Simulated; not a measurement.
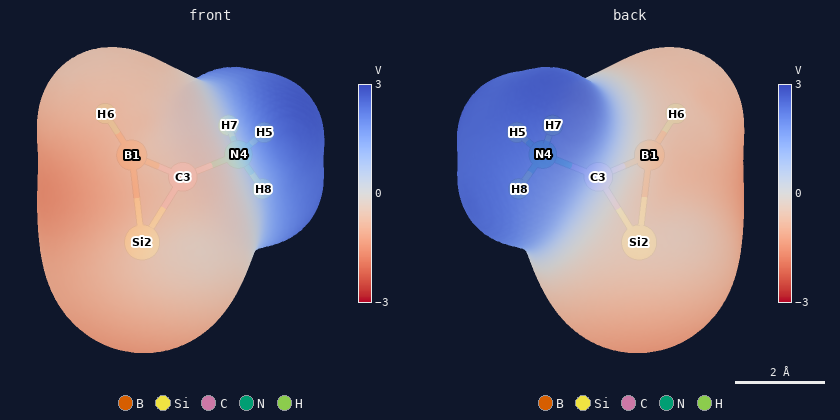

Figure. CH₄BNSi. The electrostatic potential painted on the density surface at 0.001 e/bohr³, seen from the front and from behind; red is negative and blue positive.

Geometry: PBE0-D4/def2-TZVP.

Computed with RKS PBE0-D4/def2-TZVPP.

The calculation's input:

```
crystal:
  periodic: [false, false, false]
  atoms:
    - {symbol: B, position_ang: [-0.581947, 1.133603, 0.204698]}
    - {symbol: Si, position_ang: [-2.262079, 0.043792, 0.324173]}
    - {symbol: C, position_ang: [-0.524996, -0.294811, 0.206176]}
    - {symbol: N, position_ang: [0.474272, -1.405576, 0.141676]}
    - {symbol: H, position_ang: [1.128955, -1.348131, 0.923296]}
    - {symbol: H, position_ang: [0.008778, 2.165918, 0.160013]}
    - {symbol: H, position_ang: [1.021865, -1.349617, -0.718478]}
    - {symbol: H, position_ang: [0.010076, -2.317627, 0.172975]}
basis:
  gaussian: {orbitals: def2-TZVPP}
hamiltonian: {xc: pbe0, dispersion: d4}
output: {orbitals: {seedname: orbitals}}
```

Command:

```sh
dft run in.yaml --threads 2 --pin off --events-out ev --progress --plain --max-ram 4352MiB
```

**Where is the surface potential most negative and most positive?**

The most negative region (about −1.6 V) lies over Si2, the most positive (about +2.7 V) over H5 and H7.

Timing: the PBE0-D4/def2-TZVPP run behind this (8 atoms in its input) took 2.8 s of wall time on 2 threads of Arm Neoverse V1. The host was shared, so the time is rough. The program was a development build.
